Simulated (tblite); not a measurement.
## CHF₃O: geometry relaxation

The run: geometry relaxation of CHF₃O. Method and program: GFN2-xTB geometry optimisation, gas phase (tblite 0.8.0).

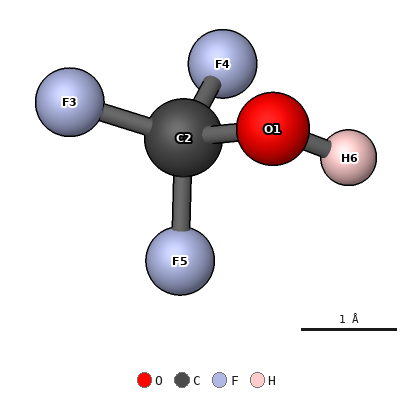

*The starting structure (ball-and-stick view, seen at a tilt; atoms are numbered from 1 in the order of the input).*

Bond lengths as drawn: C–F 1.32 to 1.36 Å, C–O 1.41 Å and H–O 0.96 Å.

**Input file**
```
{"job": {"xc": "GFN2-xTB", "basis": "xTB", "kind": "relax"}, "charge": 0, "multiplicity": 1}
O      0.952400     0.620400     0.049300
C     -0.323900     0.034400    -0.058400
F     -1.241500     0.959800    -0.285800
F     -0.295000    -0.859300    -1.056800
F     -0.587600    -0.605400     1.112400
H      1.498800    -0.148000     0.217700
```

The first line tells a small driver script what to run in tblite; the rest is the geometry in Å.

Machine: 1 CPU thread, shared host.

Launch command:
```bash
OMP_NUM_THREADS=1 python <driver script> task.json out
```

**Output**
```
step      E/eV     max force
  0    -569.33154    2.745
  1    -569.49134    0.611
  2    -569.51266    0.459
  3    -569.52353    0.420
  4    -569.54433    0.344
  5    -569.55081    0.259
  6    -569.55835    0.278
  7    -569.56111    0.166
  8    -569.56234    0.075
  9    -569.56252    0.037
 10    -569.56252    0.037
 11    -569.56256    0.023
 12    -569.56259    0.007
 13    -569.56259    0.005
 14    -569.56260    0.003
```

**Trajectory as extended XYZ (Å, eV, eV/Å), 12 frames, from step=0 to step=14**
```
6
Properties=species:S:1:pos:R:3:forces:R:3 step=0 energy=-569.33154
O     0.9524    0.6204    0.0493   -2.5590  -0.9630  -0.2400
C    -0.3239    0.0344   -0.0584    2.2080   1.3290   0.5120
F    -1.2415    0.9598   -0.2858    0.3660  -0.7110   0.1210
F    -0.2950   -0.8593   -1.0568   -0.5350   0.1500   0.4990
F    -0.5876   -0.6054    1.1124   -0.2800   0.2070  -1.0050
H     1.4988   -0.1480    0.2177    0.7990  -0.0120   0.1130
6
Properties=species:S:1:pos:R:3:forces:R:3 step=1 energy=-569.49134
O     0.9158    0.6067    0.0459   -0.2320  -0.5450   0.0450
C    -0.2924    0.0534   -0.0511    0.4270   0.2890   0.1040
F    -1.2363    0.9497   -0.2841    0.2580  -0.3530   0.0800
F    -0.3026   -0.8571   -1.0496   -0.4220   0.0560   0.3420
F    -0.5916   -0.6025    1.0980   -0.2840   0.0240  -0.5400
H     1.5102   -0.1482    0.2194    0.2520   0.5300  -0.0310
6
Properties=species:S:1:pos:R:3:forces:R:3 step=2 energy=-569.51266
O     0.9083    0.5953    0.0464    0.3960   0.2290   0.0350
C    -0.2817    0.0605   -0.0485   -0.2470  -0.2700  -0.0250
F    -1.2310    0.9422   -0.2825    0.1050  -0.0280   0.0240
F    -0.3112   -0.8559   -1.0426   -0.3420  -0.0600   0.1420
F    -0.5972   -0.6017    1.0867   -0.2960  -0.0970  -0.2000
H     1.5159   -0.1383    0.2189    0.3840   0.2250   0.0230
6
Properties=species:S:1:pos:R:3:forces:R:3 step=3 energy=-569.52353
O     0.9111    0.5955    0.0470    0.2590   0.1940   0.0180
C    -0.2816    0.0588   -0.0480   -0.1240  -0.2280  -0.0350
F    -1.2280    0.9396   -0.2816    0.0180   0.1100  -0.0060
F    -0.3188   -0.8564   -1.0385   -0.2670  -0.1150   0.0300
F    -0.6033   -0.6029    1.0804   -0.2640  -0.1410  -0.0360
H     1.5236   -0.1325    0.2192    0.3780   0.1800   0.0280
6
Properties=species:S:1:pos:R:3:forces:R:3 step=5 energy=-569.55081
O     0.9210    0.5964    0.0490   -0.2030  -0.1560  -0.0160
C    -0.2786    0.0486   -0.0474   -0.0360  -0.0330  -0.0110
F    -1.2176    0.9405   -0.2799    0.0370   0.2540  -0.0310
F    -0.3551   -0.8664   -1.0276    0.0510  -0.1120  -0.1890
F    -0.6357   -0.6155    1.0629   -0.0150  -0.0860   0.2400
H     1.5690   -0.1017    0.2215    0.1670   0.1340   0.0060
6
Properties=species:S:1:pos:R:3:forces:R:3 step=6 energy=-569.55835
O     0.9192    0.5914    0.0494   -0.2050  -0.1870  -0.0130
C    -0.2805    0.0432   -0.0476   -0.0760  -0.0810   0.0260
F    -1.2116    0.9492   -0.2802    0.1180   0.1000  -0.0020
F    -0.3674   -0.8739   -1.0298    0.0880   0.0210  -0.0740
F    -0.6487   -0.6232    1.0641    0.0660   0.0380   0.0760
H     1.5921   -0.0847    0.2225    0.0090   0.1080  -0.0120
6
Properties=species:S:1:pos:R:3:forces:R:3 step=7 energy=-569.56111
O     0.9155    0.5866    0.0493   -0.1290  -0.1040  -0.0100
C    -0.2833    0.0393   -0.0474   -0.0560  -0.0830   0.0280
F    -1.2074    0.9547   -0.2804    0.1180   0.0090   0.0110
F    -0.3701   -0.8765   -1.0323    0.0540   0.0550  -0.0100
F    -0.6522   -0.6256    1.0666    0.0540   0.0610  -0.0050
H     1.6007   -0.0765    0.2227   -0.0400   0.0620  -0.0130
6
Properties=species:S:1:pos:R:3:forces:R:3 step=8 energy=-569.56234
O     0.9114    0.5828    0.0490   -0.0270  -0.0040  -0.0040
C    -0.2858    0.0360   -0.0469   -0.0150  -0.0500   0.0130
F    -1.2036    0.9577   -0.2804    0.0690  -0.0280   0.0120
F    -0.3696   -0.8768   -1.0342    0.0050   0.0310   0.0090
F    -0.6523   -0.6255    1.0685    0.0090   0.0310  -0.0220
H     1.6031   -0.0723    0.2225   -0.0420   0.0190  -0.0080
6
Properties=species:S:1:pos:R:3:forces:R:3 step=10 energy=-569.56252
O     0.9102    0.5823    0.0489    0.0010   0.0210  -0.0020
C    -0.2863    0.0349   -0.0467    0.0060  -0.0200   0.0040
F    -1.2022    0.9577   -0.2803    0.0330  -0.0150   0.0070
F    -0.3689   -0.8762   -1.0346   -0.0080   0.0040   0.0000
F    -0.6517   -0.6248    1.0687   -0.0080   0.0050  -0.0040
H     1.6021   -0.0719    0.2223   -0.0240   0.0050  -0.0040
6
Properties=species:S:1:pos:R:3:forces:R:3 step=11 energy=-569.56256
O     0.9102    0.5826    0.0489   -0.0040   0.0120  -0.0020
C    -0.2862    0.0346   -0.0466    0.0110  -0.0100   0.0030
F    -1.2017    0.9575   -0.2802    0.0220  -0.0070   0.0040
F    -0.3690   -0.8761   -1.0346   -0.0050   0.0000  -0.0020
F    -0.6519   -0.6247    1.0687   -0.0060   0.0000   0.0000
H     1.6017   -0.0718    0.2222   -0.0180   0.0040  -0.0030
6
Properties=species:S:1:pos:R:3:forces:R:3 step=12 energy=-569.56259
O     0.9100    0.5832    0.0488   -0.0010  -0.0010   0.0000
C    -0.2857    0.0341   -0.0465    0.0010   0.0020   0.0000
F    -1.2007    0.9572   -0.2800    0.0030   0.0060   0.0000
F    -0.3693   -0.8761   -1.0346    0.0010  -0.0050  -0.0020
F    -0.6521   -0.6247    1.0687    0.0000  -0.0050   0.0030
H     1.6009   -0.0716    0.2221   -0.0040   0.0030  -0.0010
6
Properties=species:S:1:pos:R:3:forces:R:3 step=14 energy=-569.56260
O     0.9099    0.5833    0.0488   -0.0010   0.0000   0.0000
C    -0.2857    0.0341   -0.0465   -0.0030  -0.0010   0.0000
F    -1.2004    0.9574   -0.2800    0.0010   0.0020   0.0000
F    -0.3692   -0.8763   -1.0347    0.0010  -0.0010   0.0030
F    -0.6522   -0.6249    1.0688    0.0010  -0.0010  -0.0020
H     1.6007   -0.0715    0.2220    0.0010   0.0000   0.0000
```

**Summary**

| quantity | value |
| --- | --- |
| outcome | converged |
| total energy | −569.5626 eV |
| peak memory | 0.18 GiB |

Timing: the GFN2-xTB geometry optimisation behind this (6 atoms in its input) took 0.06 s of wall time on one thread of Intel Xeon at 2.6 GHz. The machine was shared with other jobs, which can slow a run.
